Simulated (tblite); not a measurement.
# Relaxed scan of C3H9As

- system: C3H9As
- method: GFN2-xTB relaxed scan under a harmonic restraint, gas phase (tblite 0.8.0)

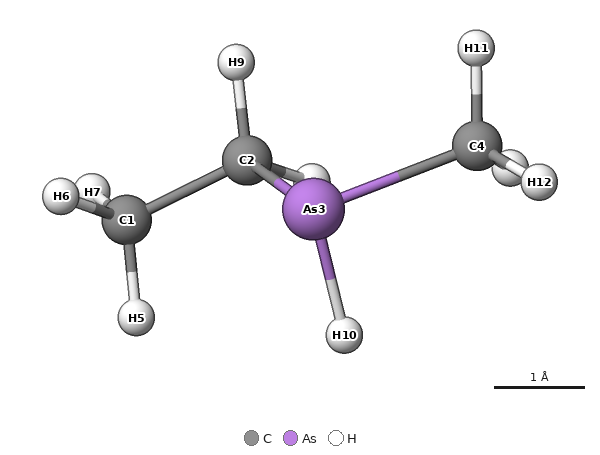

Fig. 1: The structure as given in the input (ball-and-stick view, seen at a tilt; atoms are numbered from 1 in the order of the input).

Input
```
{"job": {"xc": "GFN2-xTB", "basis": "xTB", "coordinate": [["t", [9, 1, 3, 2], 0.3333333333333333], ["t", [1, 3, 9, 2], 0.3333333333333333], ["t", [3, 9, 1, 2], 0.3333333333333333]], "kind": "drive"}, "charge": 0, "multiplicity": 1}
C     -2.088693     0.150066     0.217310
C     -0.636675     0.595892     0.105119
As     0.637180    -0.849616     0.594827
C      2.252627     0.025424    -0.126348
H     -2.278870    -0.694481    -0.445173
H     -2.313498    -0.163780     1.236806
H     -2.769028     0.957759    -0.051730
H     -0.425956     0.940852    -0.910639
H     -0.458200     1.440474     0.778632
H      0.373042    -1.653772    -0.655901
H      2.568977     0.815714     0.554785
H      3.068038    -0.691728    -0.209980
H      2.066668     0.463260    -1.105437
```

The first line tells a small driver script what to run in tblite; the rest is the geometry in Å.

Hardware: 1 CPU thread, shared host.

Command:
```bash
OMP_NUM_THREADS=1 python <driver script> task.json out
```

The program's output
```
point  coordinate     E/eV
  0    -43.300     -363.36415
  1    -33.300     -362.87128
  2    -22.000     -362.13749
  3     -9.500     -361.22737
  4      6.400     -360.75320
  5     33.200     -362.86603
  6     43.300     -363.36259
  7     51.100     -363.52761
```

Summary

```csv
quantity,value
outcome,converged
wall time,3 s
peak memory,0.19 GiB
```

Hardware: one thread of Arm Neoverse N1. The machine was shared with other jobs.
